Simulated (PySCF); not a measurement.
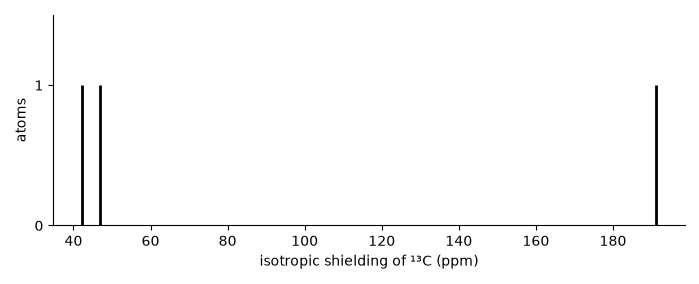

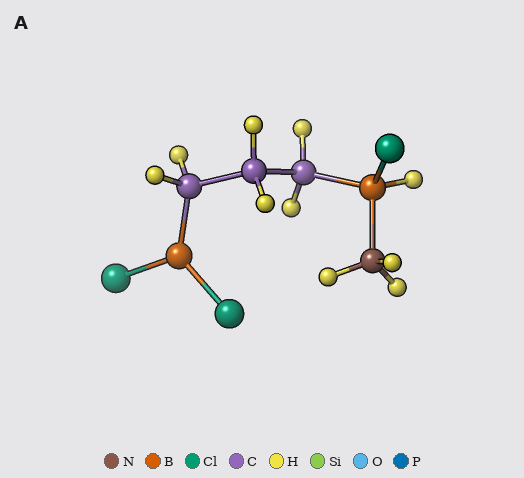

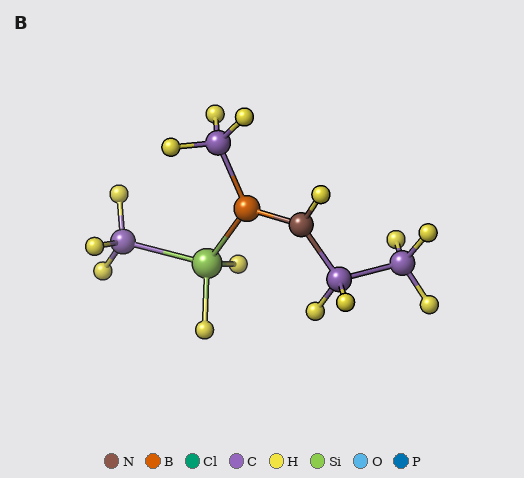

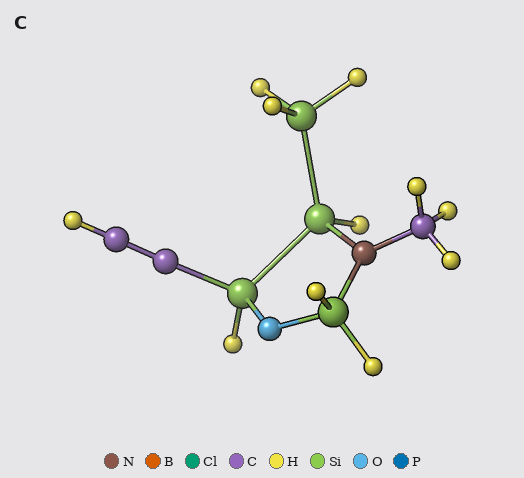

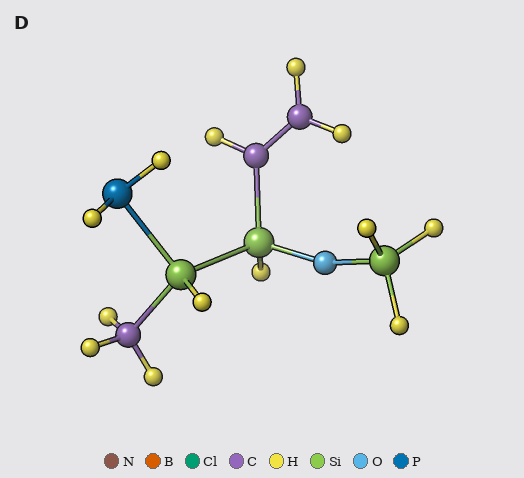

The sticks are computed shieldings of one of the molecules, for one fixed geometry (GFN2-xTB) with near-equal lines merged to their mean. Low shielding means a high chemical shift. Method: GIAO PBE0/pcSseg-1 NMR shielding, non-relativistic, gas phase (PySCF 2.14.0).

### Match the spectrum to a structure.

D, `C=C[Si@@H](O[SiH3])[Si@H](C)P`. Its 3 C atoms give lines at 42.2, 46.8, 191.1 ppm.

The geometry is semi-empirical. Around B, P, Si such bond lengths and angles can be off by a tenth of an ångström or more and by several degrees, and values that hang on the shape move with them.

Time and hardware: 4 timed runs behind this (PBE0/pcSseg-1 NMR shielding; inputs of 19 to 21 atoms) took 44 s to 1.7 min of wall time each, on one thread of Arm Neoverse N1 or Intel Xeon 6975P-C. The hosts were shared, so the times are rough.
